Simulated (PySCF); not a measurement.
**C4H6Al2: density, localisation and related maps**

Input file:

```
{"job": {"kind": "nmr", "xc": "PBE0", "basis": {"default": "pcSseg-1", "Al": "pcSseg-2"}}, "charge": 0, "multiplicity": 1}
Al     0.290393     1.337519    -0.412503
H     -0.907496     2.373998    -0.342897
H      1.766244     1.642169    -0.901598
C      0.408621     0.380539     1.431611
C      0.718784     0.607181     2.596970
Al    -0.253562    -1.319322     0.408956
H     -1.726355    -1.638558     0.898351
H      0.959372    -2.336134     0.328974
C     -0.386206    -0.348649    -1.433716
C     -0.724229    -0.658040    -2.571958
H      0.988671     0.806439     3.621676
H     -1.018777    -0.929893    -3.572865
```

Launched as:

```sh
OMP_NUM_THREADS=1 python probes_run.py task.json out
```

Geometry: PBE0-D3(BJ)/def2-SVP.

The calculation used PBE0/pcSseg-1 Al:pcSseg-2, SCF density, gas phase, non-relativistic in PySCF.

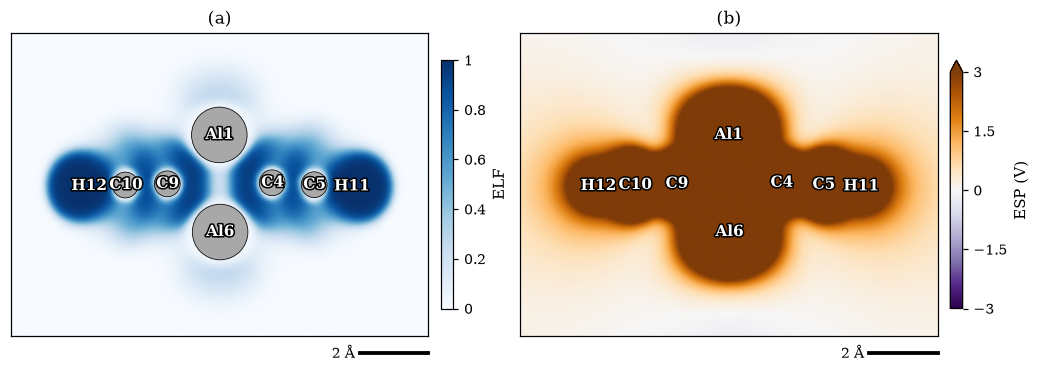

Figure 1. (a) electron localisation function; (b) electrostatic potential on the plane of atoms Al1, C4 and Al6. Grey discs cover the atomic cores in the ELF map.

> What do the fields say about this system?

The section cuts through Al, C and H sites. C–C (1.23 Å): the ELF peaks at about 0.85 between the atoms (a multiple bond). C–Al (2.08 Å): the ELF peaks at about 0.95 between the atoms (a polar covalent bond). C–H (1.08 Å): the ELF climbs to about 1 towards the hydrogen, as it does in any bond to H; an ordinary covalent bond to hydrogen. The potential has no marked negative region in this plane.

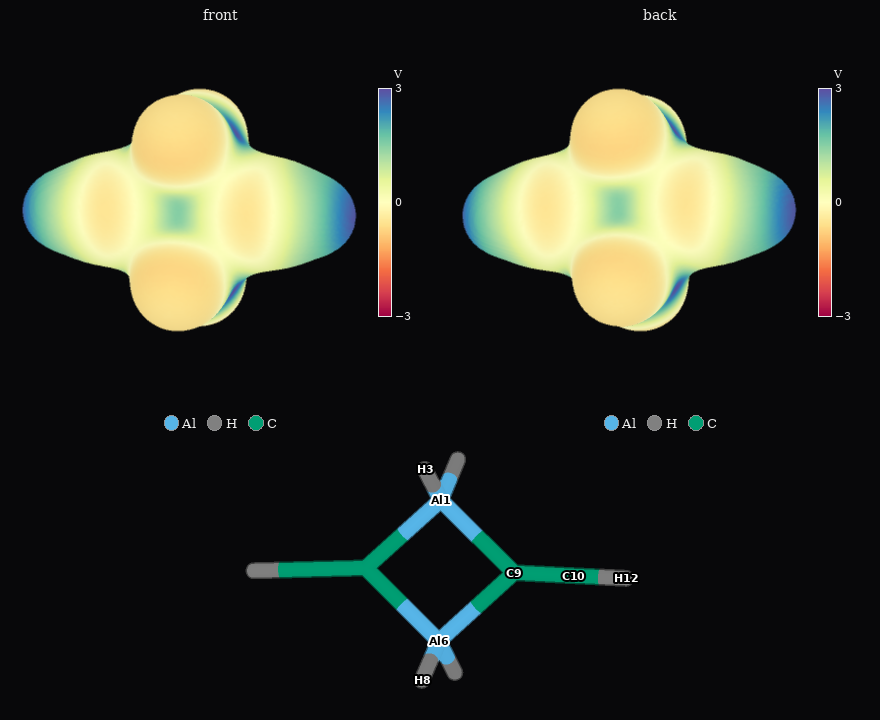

Figure 2. The molecular electrostatic potential painted on the density surface at 0.004 e/bohr³, seen from the front and from behind; the colour scale runs from red (negative) to blue (positive). The bare structure is drawn below in the same view.

> Describe the electrostatic potential map.

The most negative region (about −0.7 V) lies over H2, H3, H7 and H8, the most positive (about +2.9 V) over Al1, Al6, H11 and H12.

> What dipole moment does the calculation give?

Its dipole moment is 0.21 D.

The PBE0/pcSseg-1 Al:pcSseg-2 NMR shielding run behind this (12 atoms in its input) needed 24 s of wall time on one thread of Arm Neoverse V2, with a peak memory of 1 GiB. The host was shared with other jobs.
